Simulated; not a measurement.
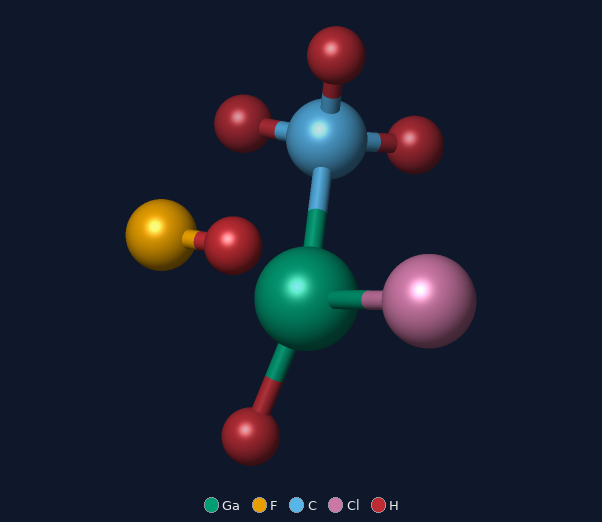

The picture shows a molecular structure as a ball-and-stick model. Every bond is drawn as one stick, whatever its order.

The geometry was computed by an optimisation with PBE0-D4/def2-TZVP.

### What is the molecular formula?

CH₅ClFGa, 9 atoms: 1 carbon, 5 hydrogen, 1 chlorine, 1 fluorine and 1 gallium. Judged by distances it falls into 2 fragments: CH4ClGa, HF.

### How many atoms are distinct by symmetry?

9: 1 Ga, 1 F, 1 C, 1 Cl, 1 H, 1 H, 1 H, 1 H, 1 H.

### Count the bonded pairs by element.

3 C–H, 1 Cl–Ga, 1 F–H, 1 C–Ga, 1 Ga–H. Sticks follow a distance rule.

### Give the symmetry (Schoenflies symbol).

C1.

The PBE0-D4/def2-TZVP run behind this (9 atoms in its input) needed 95 s on 4 threads of Arm Neoverse V2. The host was shared, so the time is rough. The program was a development build.
